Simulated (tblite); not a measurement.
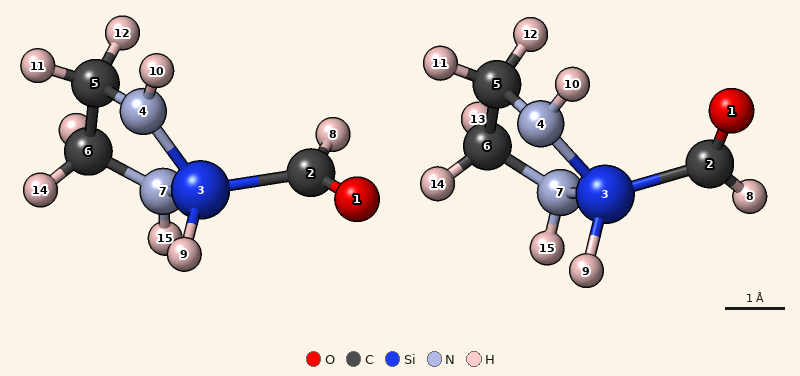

Two geometries of C3H8N2OSi, drawn at one scale. One is the start of a relaxation, the other its converged end. The picture is a ball-and-stick view, seen at a tilt.

Computed with tblite, GFN2-xTB geometry optimisation, gas phase. 

Q: Which of the two is the end point?

A: The left one is the relaxed one. The largest move after the best rigid fit is that of O1, 1.58 Å. Largest moves by element: O 1.58 Å, H 1.11 Å, N 0.22 Å, C 0.15 Å, Si 0.14 Å. Near-neighbour distances that change, for instance: C2–Si3 1.864 → 1.914 Å, C6–N7 1.479 → 1.449 Å, O1–C2 1.231 → 1.205 Å, C2–H8 1.093 → 1.113 Å. Bond angles that change, for instance: Si3–N4–H10 107.4° → 126.0°, Si3–N7–H15 108.4° → 123.9°, N7–Si3–H9 107.2° → 120.3°. Among other motions, torsion angles change about C2–Si3 by about 90°, Si3–N7 by about 20°. After 134 geometry steps the energy has fallen by 52.5 kJ/mol. The run took 2.6 s on 1 thread of Intel(R) Xeon(R) Processor @ 2.50GHz, with other jobs on the host.
